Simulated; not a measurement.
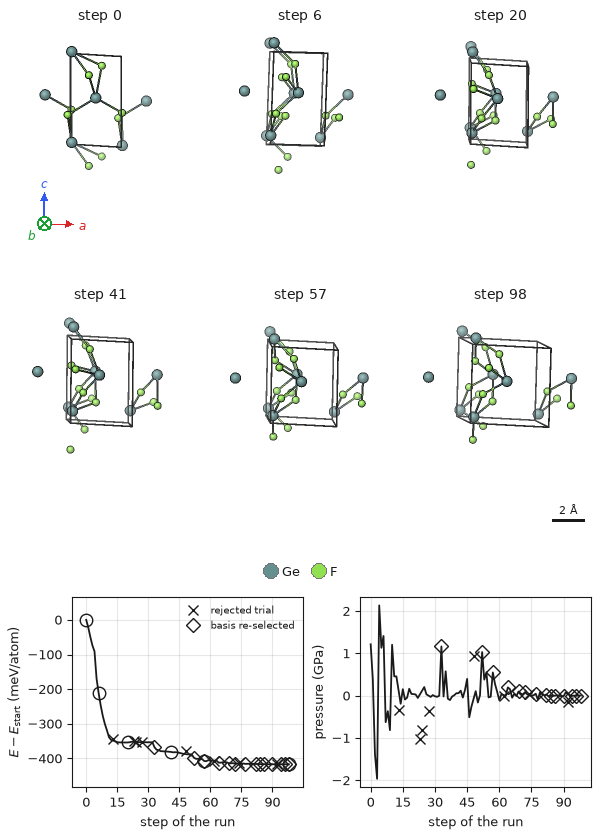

Frames of a relaxation of crystalline GeF2 (built on the MoS2-160 type type), marked on the history of the run. A ball-and-stick model of the cell of the calculation, reduced to other axes, seen along the b axis. Lengths and directions refer to the drawn axes.

Case: shaken.

The calculation used an electronic-structure code, DFT, PBEsol, plane waves, PAW. (plane-wave cutoff 420 eV; k-point mesh 4 × 6 × 6; occupations fermi dirac; smearing width 0.05 eV; no spin polarisation; cell and atoms relaxed; force threshold 0.01 eV/Å; at most 120 steps)

**What happens along the run?**

The energy falls by 417 meV per atom in 76 accepted moves (98 points after the start). Largest force component: 0.58 eV/Å at the start, 0.0024 eV/Å at the end. The pressure goes from 1.21 to 0.00 GPa. The line search rejected the trial steps at points 13, 23, 24, 27, 48, 62, 74, 92 of the run. The SCF was repeated 14 times at an unchanged geometry on a basis and grid sized afresh for the cell, which shifted the energy by 14.1 meV per atom at most. The atom that moves furthest relative to the cell is an F atom (1.75 Å along [3 2 −1]). By element the largest moves are F 1.75 Å, Ge 0.87 Å. Cell: a 3.320 → 5.103 Å (+53.7 %), b 5.372 → 4.921 Å (−8.4 %), c 5.760 → 4.953 Å (−14.0 %), α 99.8° → 90.0°, β 90.5° → 90.0°, γ 107.2° → 116.3°. Volume +15.5 %. Among the contacts that change: F–Ge 2.134 → 4.743 Å, F–Ge 4.408 → 2.183 Å, F–Ge 3.799 → 2.183 Å, F–Ge 2.273 → 3.772 Å. New bonds form, among them: F–Ge (3.80 → 2.18 Å), F–Ge (4.41 → 2.18 Å). Bonds break, among them: F–Ge (2.13 → 4.74 Å). Among the angles between lasting bonds that change: F–Ge–F 133.1° → 84.9°, Ge–F–Ge 99.2° → 141.5°, F–Ge–F 70.7° → 85.4°. The space group (tolerance 0.01 Å) goes from P1 (No. 1) to P2_1 (No. 4). From step 0 to 6: an F atom moves most (0.95 Å), volume +7.0 %, energy −211 meV per atom. From step 6 to 20: a Ge atom moves most (1.04 Å), volume −9.4 %, energy −143 meV per atom. From step 20 to 41: F atoms move most (0.30 Å), volume +5.8 %, energy −27.3 meV per atom. From step 41 to 57: an F atom moves most (0.57 Å), volume −0.8 %, energy −26.0 meV per atom. From step 57 to 98: F atoms move most (0.35 Å), volume +13.4 %, energy −9.7 meV per atom.

```tsv
step	E − E(0), meV/atom	largest force component, eV/Å	pressure, GPa	volume, Å³/atom	note
0	0.00	0.5769	1.21	16.091	
1	-22.06	0.4120	0.40	16.335	
2	-49.59	0.5546	-1.38	16.532	
3	-74.00	0.8616	-1.96	16.502	
4	-90.71	1.5147	2.13	16.215	
5	-169.47	0.6964	1.13	16.705	
6	-211.26	0.5940	1.41	17.216	
7	-247.09	0.4109	-0.62	17.311	
8	-277.00	0.3372	-0.36	16.809	
9	-300.15	0.4173	-0.81	16.453	
10	-318.55	0.4425	1.20	15.933	
15	-353.05	0.0482	0.16	15.659	
19	-353.93	0.0048	0.04	15.590	
24	-351.64	0.2194	-0.81	16.247	rejected
29	-353.22	0.0265	0.02	16.390	
33	-367.55	0.0112	1.16	16.349	same geometry, new basis
38	-379.60	0.0154	-0.02	16.866	
42	-382.37	0.1214	0.12	16.167	
47	-386.76	0.0892	-0.26	15.860	
52	-397.42	0.0057	1.03	15.611	same geometry, new basis
56	-401.80	0.0090	-0.02	16.385	
61	-406.51	0.0064	0.04	17.352	
66	-410.98	0.0209	-0.05	18.043	
70	-413.99	0.0028	0.05	18.214	
75	-414.79	0.0016	0.00	18.594	
79	-415.40	0.0290	0.08	18.791	
84	-416.27	0.0047	0.00	18.763	same geometry, new basis
89	-416.70	0.0074	-0.01	18.702	
93	-416.87	0.0007	0.00	18.659	
98	-416.95	0.0024	0.00	18.585	same geometry, new basis
```

Time and hardware: the PBEsol relaxation behind this (6 atoms in its input) took 16 min of wall time on 2 threads of Intel Xeon Platinum 8259CL (Skylake/Cascade Lake), with a peak memory of 0.58 GiB. Command: `dft run input.yaml --threads 2 --pin off --max-ram 2211MiB --backend cpu --events-out ev --progress --plain --runs-dir out`. The host was shared with other jobs. The program was a development build.
